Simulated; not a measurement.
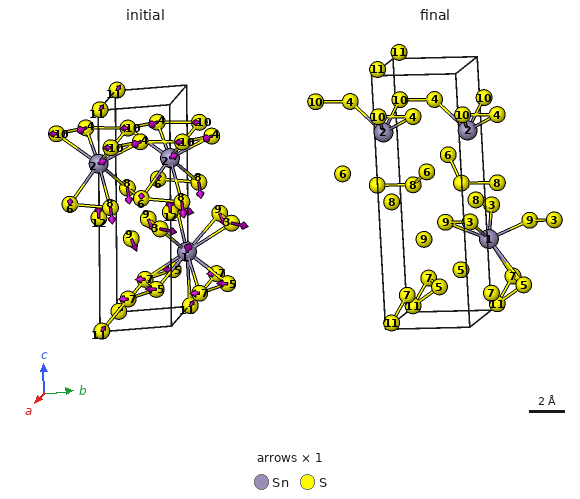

The structure of a crystal of SnS5 (a generated structure, set up in P1) (coarse preliminary run) before (left) and after (right) a relaxation, at one scale. The purple arrows give the displacements (the part carried along by the change of the cell is left out), at their true length.

Style: ball-and-stick. Shown: the cell of the calculation, slightly off an axis.

These are results of DFT PBE, scalar-relativistic, plane waves, PAW, not measurements.

Input file:
```yaml
crystal:
  lattice:
    - [4.3474102015, -0.0359530748, 0.0717383352]
    - [-2.2048413769, 3.7791927667, -0.0485027209]
    - [0.2256157641, -0.0458789038, 13.5652236517]
  atoms:
    - { symbol: Sn, position: [0.0109324479, -0.0126678756, 0.2484456203] }
    - { symbol: Sn, position: [-0.0123927579, -0.0045124668, 0.7584274825] }
    - { symbol: S, position: [0.323313255, 0.6897921765, 0.3869090937] }
    - { symbol: S, position: [0.3876310769, 0.6775894434, 0.8753111885] }
    - { symbol: S, position: [0.3252531606, 0.629680501, 0.1155943171] }
    - { symbol: S, position: [0.3124359251, 0.6673441702, 0.6128276207] }
    - { symbol: S, position: [0.6709457633, 0.3179594068, 0.1108365839] }
    - { symbol: S, position: [0.6569478139, 0.3165734475, 0.6108072047] }
    - { symbol: S, position: [0.7030245899, 0.3761418728, 0.3846513888] }
    - { symbol: S, position: [0.6494347739, 0.3282914376, 0.8808709293] }
    - { symbol: S, position: [-0.0039701563, 0.0237223314, 0.0024681797] }
    - { symbol: S, position: [-0.0235558922, -0.0099144447, 0.5128503908] }
basis:
  ecutwfc: 420
kpoints:
  mp_grid: { grid: [6, 6, 2] }
hamiltonian:
  xc: pbe
scf:
  occupations: { method: gaussian, width: 0.2 }
  lower_state_search: "off"
output:
  forces: true
  stress: true
  eigenvalues: true
relax:
  adjacent_minimum: "off"
  f_tol: 0.025
  max_steps: 60
  cell: { stress_tol: 0.25 }
```

Launched with:
```bash
dft run input.yaml --threads 1 --pin off --max-ram 2560MiB --backend cpu --events-out ev --progress --plain --runs-dir out
```

What changed between the two?

The run was cut off at its time limit before the relaxation converged, so the last structure is only a point on the way. Over 21 accepted moves (23 points after the start) the energy falls by 560 meV per atom. The largest force component goes from 0.98 to 0.086 eV/Å. Pressure: 2.94 GPa at the start and −0.05 GPa at the end. The line search rejected the trial steps at points 4, 20 of the run. The largest move relative to the cell is that of S8, 1.29 Å in a general direction near [3 1 −1]. By element the largest moves are S 1.29 Å, Sn 0.91 Å. The volume changes by +42.7 %, with a 4.348 → 4.681 Å (+7.7 %), b 4.376 → 5.148 Å (+17.7 %), c 13.567 → 15.735 Å (+16.0 %), α 91.3° → 97.3°, β 88.1° → 82.7°, γ 120.7° → 122.5°. Near-neighbour distances that change, for instance: S8–S12 2.901 → 4.542 Å, Sn2–S8 3.165 → 4.636 Å, S3–S9 2.631 → 4.070 Å, Sn2–S10 3.019 → 4.366 Å. New bonds form: S5–S11 (2.74 → 2.12 Å), S6–S12 (2.80 → 2.15 Å), S8–S12 (2.75 → 2.10 Å). Bond angles that change, for instance: Sn2–S4–S10 73.1° → 124.4°, Sn2–S10–S4 144.2° → 120.4°, S10–Sn2–S10 92.7° → 115.4°. The space group stays P1 (No. 1). The run took 9.7 min on 1 thread of Intel(R) Xeon(R) 6975P-C (Granite Rapids), with other jobs on the host, peak memory 0.79 GiB.

Limits of the set-up: layers or molecules are held without a dispersion correction, so their spacing is unreliable.
